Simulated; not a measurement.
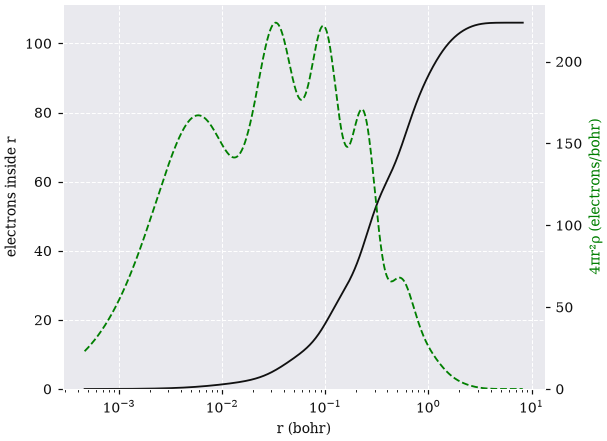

System: the Hs²⁺ ion, configuration [Rn] 5f14 6d5 7s1 (high spin). Theory: scalar-relativistic Kohn-Sham, r2SCAN, spin-polarised, spherical densities, finite nucleus (computed with the in-house radial solver).

The plot shows the number of electrons inside radius r (solid) and the radial density 4πr²ρ (dashed).

> Read the plot.

The count levels off at 106 electrons. Half of them lie within 0.312 bohr, 90 % within 1.22 bohr and 99 % within 2.64 bohr. The radial density has minima at 0.0131, 0.0586, 0.163 and 0.436 bohr, where the count stands at 1.8, 10.6, 30.2 and 62.8; these part the shells that the density resolves.

The run behind this needed 0.42 s of wall time on one thread (processor not recorded).
